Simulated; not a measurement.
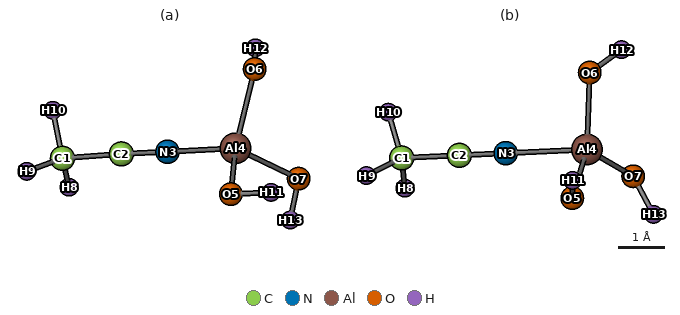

The structure of C2H6AlNO3 (coarse preliminary run) before (left) and after (right) a relaxation, at one scale.

Style: ball-and-stick. Shown at a tilt.

The start comes from a force field.

All numbers below come from RKS PBE-D4/def2-SVP.

Input
```yaml
crystal:
  periodic: [false, false, false]
  atoms:
    - {symbol: C, position_ang: [1.200200, -0.892400, 2.582300]}
    - {symbol: C, position_ang: [0.603500, -0.410300, 1.285400]}
    - {symbol: N, position_ang: [0.143700, -0.057800, 0.256700]}
    - {symbol: Al, position_ang: [-0.445300, 0.513100, -1.371900]}
    - {symbol: O, position_ang: [0.598000, -0.043200, -2.739500]}
    - {symbol: O, position_ang: [-0.656300, 2.347800, -1.380700]}
    - {symbol: O, position_ang: [-2.154100, -0.234900, -1.608400]}
    - {symbol: H, position_ang: [0.626600, -1.717000, 2.920100]}
    - {symbol: H, position_ang: [2.225300, -1.097500, 2.488700]}
    - {symbol: H, position_ang: [1.060900, -0.026200, 3.335500]}
    - {symbol: H, position_ang: [0.111000, 0.221400, -3.530800]}
    - {symbol: H, position_ang: [-1.224300, 2.549900, -0.593400]}
    - {symbol: H, position_ang: [-2.068900, -1.187600, -1.629200]}
basis:
  gaussian: {orbitals: def2-SVP}
hamiltonian: {xc: pbe, dispersion: d4}
relax: {f_tol: 0.03, max_steps: 200}
```

Command:
```bash
dft run in.yaml --threads 4 --pin off --events-out ev --progress --plain --max-ram 11315MiB
```

Question: Describe what moved and what it gained.

Answer: The atom that moves furthest after the best rigid fit is H11 (0.92 Å). Largest moves by element: H 0.92 Å, O 0.35 Å, Al 0.28 Å, C 0.08 Å, N 0.06 Å. Some distances before and after: N3–Al4 1.824 → 2.035 Å, Al4–O7 1.880 → 1.740 Å, Al4–O6 1.847 → 1.740 Å, Al4–O5 1.808 → 1.740 Å. Bond angles that change, for instance: N3–Al4–O5 113.1° → 99.5°, Al4–O5–H11 104.1° → 116.6°, Al4–O6–H12 105.3° → 116.7°. Among other motions, groups turn about Al4–O7 by about 55°. The energy falls by 112.1 kJ/mol in 11 accepted moves (12 points after the start). The largest force component goes from 4.2 to 0.02 eV/Å. The line search rejected the trial step at point 7 of the run, counted from 0. The forces were under the threshold at step 6 (counted from 0), but the run went on from there. Cost: 20 s on 4 threads of Arm Neoverse V2 (shared host).
